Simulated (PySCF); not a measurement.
Consider C4H3N3O3Sn (SnMe(NCO)3).

The calculation's input:

```
{"job": {"kind": "uv", "xc": "CAM-B3LYP", "basis": "def2-SVPD", "ip": true, "nstates": 10}, "charge": 0, "multiplicity": 1}
Sn     0.047545     0.002374     0.408274
C      0.038351    -0.110080     2.507872
H     -0.999752    -0.171226     2.858215
H      0.521733     0.788736     2.911546
H      0.593411    -1.005750     2.815228
N      1.906687     0.241076    -0.308999
C      2.686795     0.239903    -1.227559
O      3.487230     0.251299    -2.076490
N     -1.043881     1.547128    -0.276573
C     -1.564517     2.067507    -1.232934
O     -2.090791     2.615311    -2.118310
N     -0.688725    -1.656593    -0.458696
C     -1.205341    -2.157695    -1.426817
O     -1.708164    -2.695810    -2.331557
```

Launched as:

```sh
OMP_NUM_THREADS=1 python probes_run.py task.json out
```

Geometry: PBE0-D3(BJ)/def2-SVP; core potentials replace the inner electrons of Sn.

Level of theory: PySCF, CAM-B3LYP/def2-SVPD, SCF density, gas phase, scalar-relativistic core potentials on the heavy atoms.

Predict the electron density and electron localisation function between the atoms.

Answer. C–O (1.17 Å): ρ at the midpoint is about 3.6 e/Å³; the ELF peaks at about 0.85 between the atoms; a short, multiple covalent bond.
C–N (1.21 Å): the density is about 3 e/Å³ at the midpoint; the ELF peaks at about 0.85 between the atoms (a short, multiple covalent bond).
Sn–N (2.01 Å): the density is about 0.71 e/Å³ at the midpoint; the ELF peaks at about 0.85 in the valence shell of N, 0.6 Å from its nucleus, and drops to about 0.10 between the two atoms.
C–Sn (2.10 Å): the density is about 0.76 e/Å³ at the midpoint; the ELF peaks at about 0.90 in the valence shell of C, 0.7 Å from its nucleus, and drops to about 0.20 between the two atoms.

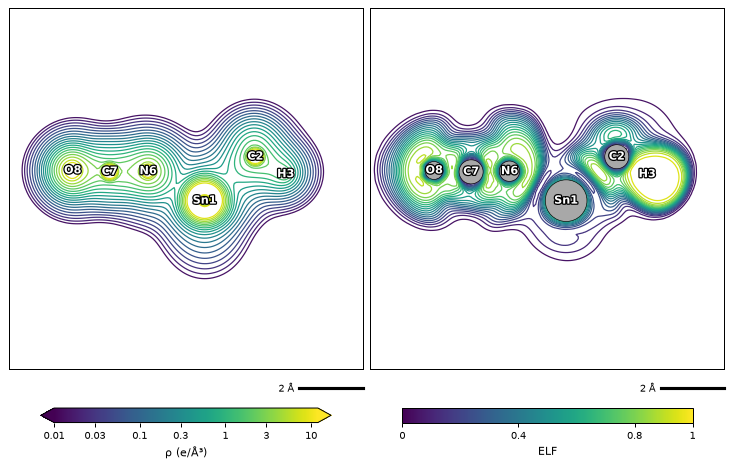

Computed electron density and electron localisation function on the plane of atoms Sn1, C2 and H3, in this order. Grey discs cover the atomic cores in the ELF map. 

Run time: the TDDFT CAM-B3LYP/def2-SVPD run behind this (14 atoms in its input) took 21 min of wall time on one thread of AMD EPYC, with a peak memory of 1.7 GiB. The host was shared with other jobs.
